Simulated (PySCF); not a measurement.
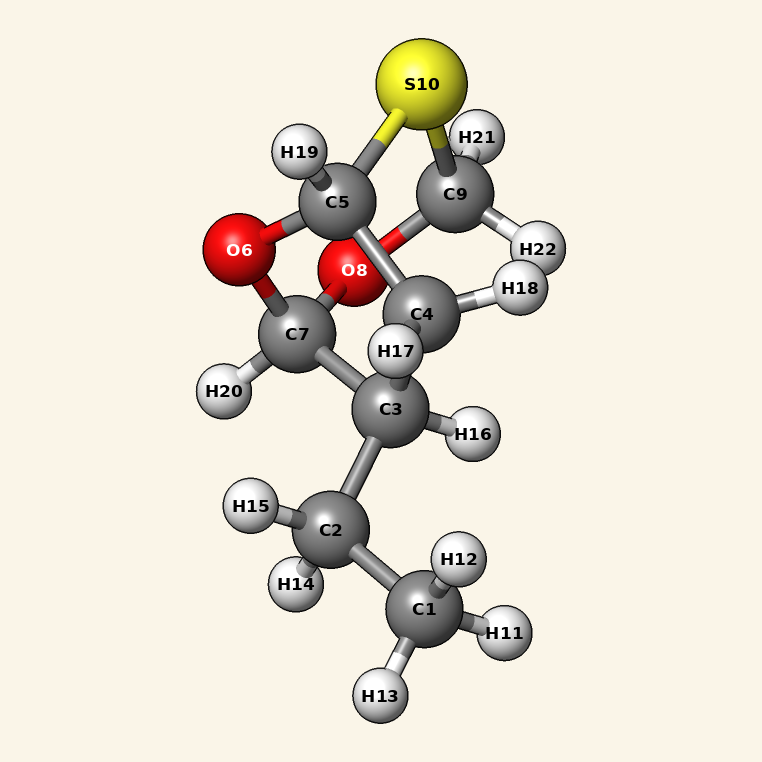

Every bond is drawn as one stick. Computed geometry: GFN2-xTB optimisation. No frequency run is at hand to confirm it as a minimum. Level of theory: PBE0/pcSseg-1 (PySCF 2.14.0).

List the Mayer bond orders of C1–C2, C2–C3, C3–C4, C3–C7, C4–C5, C5–O6, C5–S10, O6–C7, C7–O8, O8–C9, C9–S10 (bonds between heavy atoms, one of each equivalent set).

```
  bond  Mayer order  length (Å)
 C1–C2         1.06       1.525
 C2–C3         1.01       1.529
 C3–C4         1.00       1.539
 C3–C7         0.98       1.548
 C4–C5         0.96       1.536
 C5–O6         0.93       1.395
C5–S10         1.00       1.842
 O6–C7         0.95       1.404
 C7–O8         0.94       1.407
 O8–C9         0.94       1.391
C9–S10         0.99       1.837
```

The PBE0/pcSseg-1 NMR shielding run behind this (22 atoms in its input) needed 64 s on one thread of Arm Neoverse V1, with a peak memory of 1 GiB. The host was shared with other jobs, which can slow a run.
